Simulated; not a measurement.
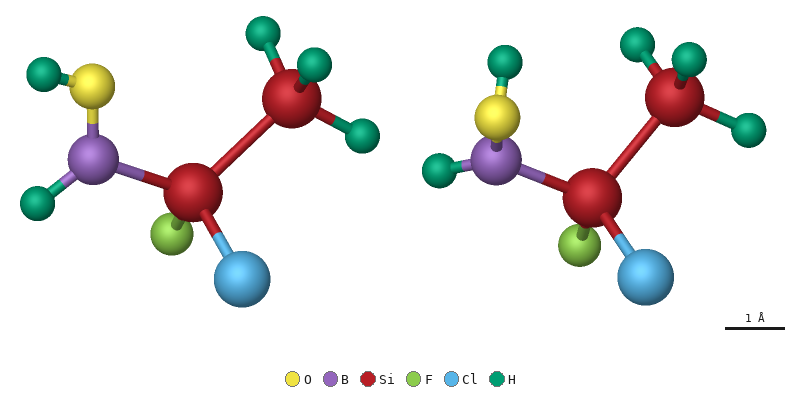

Two geometries of BSi₂H₅OClF (coarse preliminary run), drawn at one scale. One is the start of a relaxation, the other its converged end. The picture is a ball-and-stick view, seen at a tilt.

Level of theory: RKS PBE-D4/def2-SVP. (force threshold 0.03 eV/Å; at most 200 steps)

**Which geometry has the lower energy?**

The left one is the relaxed one. The start comes from a force field. Over 22 accepted moves (23 points after the start) the energy falls by 124.7 kJ/mol. Largest force component: 2.6 eV/Å at the start, 0.0096 eV/Å at the end. The line search rejected the trial step at point 7 of the run, counted from 0. The forces were under the threshold at step 18 (counted from 0), but the run went on from there. The atom that moves furthest after the best rigid fit is an H atom (1.08 Å). By element the largest moves are H 1.08 Å, O 0.77 Å, Si 0.30 Å, F 0.24 Å, Cl 0.22 Å, B 0.14 Å. Some distances before and after: B–Si 1.911 → 2.031 Å, Si–Si 2.254 → 2.354 Å, F–Si 1.732 → 1.649 Å, B–H 1.146 → 1.223 Å. Among the angles between lasting bonds that change: B–Si–Si 110.0° → 118.8°, B–Si–Cl 110.6° → 105.1°, B–O–H 108.7° → 113.2°. Among other motions, groups turn about B–O by about 90°, B–Si by about 50°.

Time and hardware: the run behind this (11 atoms in its input) took 38 s of wall time on 4 threads of Arm Neoverse V2. Launch command: `dft run in.yaml --threads 4 --pin off --events-out ev --progress --plain --max-ram 10444MiB`. The host was shared, and the program was a development build.
